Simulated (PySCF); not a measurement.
## NMR shielding calculation, with input and output: C$_{7}$H$_{10}$AsNO

The run: NMR shielding calculation of C$_{7}$H$_{10}$AsNO, SMILES C=C[C@H](C#N)C(=O)CC[AsH2]. Method and program: GIAO PBE0/6-31G* NMR shielding, non-relativistic, gas phase (PySCF 2.14.0).

The geometry comes from this level: GFN2-xTB. Figures and captions count atoms from 1; the log counts them from 0 in places.

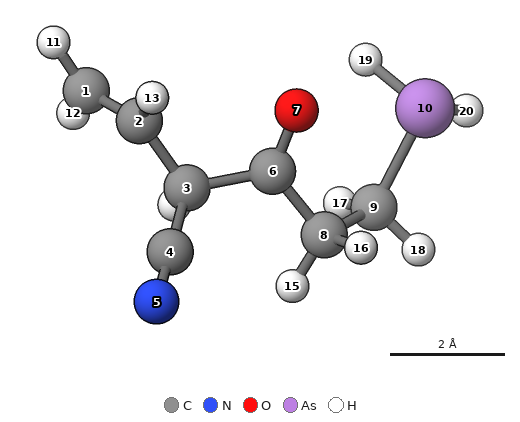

*The structure as given in the input (ball-and-stick view, seen at a tilt; atoms are numbered from 1 in the order of the input).*

Bond lengths as drawn: As–C 2.00 Å, As–H 1.50 to 1.51 Å, C–C 1.32 to 1.53 Å, C–H 1.08 to 1.10 Å, C–N 1.14 Å and C–O 1.20 Å.

Input file
```
{"job": {"xc": "PBE0", "basis": "6-31G*", "kind": "nmr", "pop": false}, "charge": 0, "multiplicity": 1}
C     -2.760256     1.637330    -0.951122
C     -2.215683     0.909042     0.003188
C     -1.314858    -0.266934    -0.265072
C     -1.952751    -1.480267     0.194983
N     -2.468150    -2.428295     0.570358
C      0.042301    -0.136302     0.438814
O      0.319626     0.816580     1.117809
C      1.015797    -1.254612     0.196432
C      2.287548    -0.678327    -0.437197
As     3.010556     0.887795     0.571968
H     -3.393599     2.476997    -0.725280
H     -2.599694     1.428683    -1.997015
H     -2.379602     1.127957     1.048240
H     -1.123586    -0.371824    -1.341271
H      0.581651    -2.044783    -0.420783
H      1.270097    -1.674279     1.174620
H      2.095427    -0.402839    -1.477319
H      3.057830    -1.454641    -0.438720
H      2.323367     1.929782    -0.256837
H      4.198832     0.989618    -0.362206
```

The first line tells a small driver script what to run in PySCF; the rest is the geometry in Å.

Run on 1 CPU thread, shared host.

Launch command:
```bash
OMP_NUM_THREADS=1 python <driver script> task.json out
```

The program's output
```
coarse grid: 78616 points
cycle   1  E = -2637.3201370220  dE =  7.284e-01  |g| = 9.110e-01  |ddm| = 4.449e+00
cycle   2  E = -2636.6356251170  dE =  6.845e-01  |g| = 2.048e+00  |ddm| = 2.756e+00
cycle   3  E = -2637.4950067629  dE = -8.594e-01  |g| = 1.699e-01  |ddm| = 2.075e+00
cycle   4  E = -2637.5005473659  dE = -5.541e-03  |g| = 8.308e-02  |ddm| = 2.202e-01
cycle   5  E = -2637.5019143194  dE = -1.367e-03  |g| = 3.945e-02  |ddm| = 9.656e-02
cycle   6  E = -2637.5022286997  dE = -3.144e-04  |g| = 1.020e-02  |ddm| = 3.598e-02
cycle   7  E = -2637.5022516309  dE = -2.293e-05  |g| = 2.912e-03  |ddm| = 1.059e-02
cycle   8  E = -2637.5022535193  dE = -1.888e-06  |g| = 7.422e-04  |ddm| = 3.040e-03
final grid: 167456 points
cycle   9  E = -2637.5023501626  dE =  1.469e-07  |g| = 1.280e-03  |ddm| = 2.752e-03
cycle  10  E = -2637.5023490223  dE =  1.140e-06  |g| = 2.700e-03  |ddm| = 3.189e-03
cycle  11  E = -2637.5023504901  dE = -1.468e-06  |g| = 2.798e-04  |ddm| = 2.223e-03
cycle  12  E = -2637.5023505080  dE = -1.787e-08  |g| = 5.891e-05  |ddm| = 2.448e-04
cycle  13  E = -2637.5023505087  dE = -7.558e-10  |g| = 1.270e-05  |ddm| = 5.493e-05
```

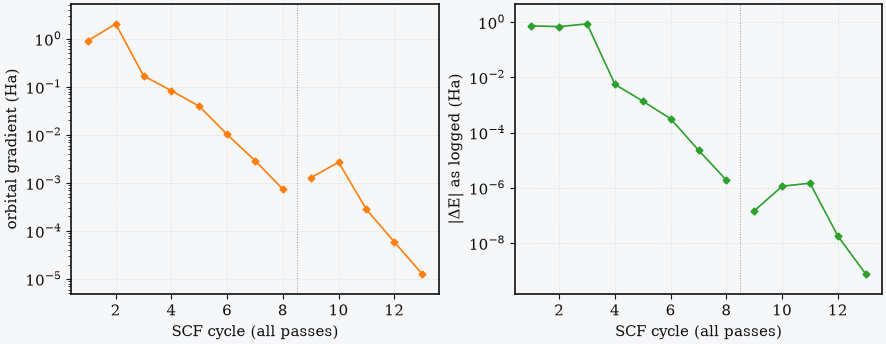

*Convergence of the self-consistent field: orbital gradient and size of the energy change against the SCF cycle. The dotted line marks the change from a coarse to the final integration grid.*

The first 8 cycles use a coarse grid, the final grid takes over at cycle 9, and the field converges after 13 cycles in all.

```
converged SCF energy = -2637.5023505087

GIAO shielding tensors (ppm)
atom      isotropic    diamagn.    paramagn.     s11        s22        s33       span
  0 C       79.053     256.286    -177.233    -20.639     87.649    170.150    190.789
  1 C       71.926     250.953    -179.027    -36.321     82.740    169.360    205.681
  2 C      148.010     254.079    -106.069    132.100    136.938    174.992     42.892
  3 C       91.785     259.410    -167.624    -11.295     -3.770    290.420    301.715
  4 N       -1.819     341.556    -343.376   -147.391   -142.214    284.148    431.539
  5 C        0.806     248.529    -247.723    -75.167    -27.852    105.436    180.603
  6 O     -255.343     397.742    -653.085   -789.608   -343.924    367.502   1157.110
  7 C      157.490     253.452     -95.962    147.633    154.824    170.012     22.379
  8 C      179.755     242.927     -63.173    159.554    187.859    191.852     32.298
  9 As    1856.052    2873.989   -1017.937   1715.009   1833.806   2019.342    304.333
 10 H       26.920      27.713      -0.793     24.135     26.083     30.541      6.406
 11 H       27.108      31.546      -4.438     23.610     26.408     31.307      7.697
 12 H       26.025      28.994      -2.969     24.302     25.343     28.431      4.130
 13 H       28.502      33.101      -4.599     26.324     29.027     30.156      3.832
 14 H       29.157      32.907      -3.751     25.135     27.780     34.554      9.419
 15 H       29.893      31.343      -1.450     26.059     28.855     34.764      8.705
 16 H       30.148      30.373      -0.225     23.616     29.745     37.084     13.468
 17 H       30.811      28.921       1.890     24.353     29.950     38.130     13.777
 18 H       29.500      30.107      -0.607     22.122     26.272     40.104     17.982
 19 H       29.164      28.203       0.961     21.637     24.606     41.248     19.612
```

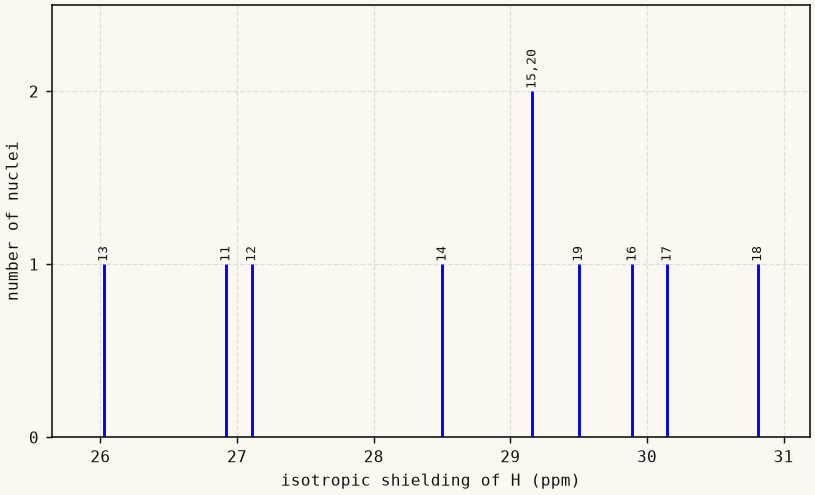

*Isotropic shieldings of the hydrogen nuclei in this fixed geometry, labelled by atom number; shielding grows to the right, so chemical shift grows to the left.*

The least shielded is H13 (26.0 ppm), the most shielded H18 (30.8 ppm).

Key numbers

| quantity | value |
| --- | --- |
| outcome | converged |
| total energy | −2637.502351 hartree |
| HOMO | −7.02 eV |
| LUMO | −1.19 eV |
| dipole moment | 3.22 D |
| isotropic shielding, C | 0.8 to 179.8 ppm |
| isotropic shielding, N | −1.8 ppm |
| isotropic shielding, O | −255.3 ppm |
| isotropic shielding, As | 1856.1 ppm |
| isotropic shielding, H | 26.0 to 30.8 ppm |
| wall time | 33 s |
| peak memory | 1 GiB |

Remarks

Spin–orbit coupling is left out, which matters for the heavy atoms.

Hardware used: one thread of Arm Neoverse V1. The machine was shared with other jobs.
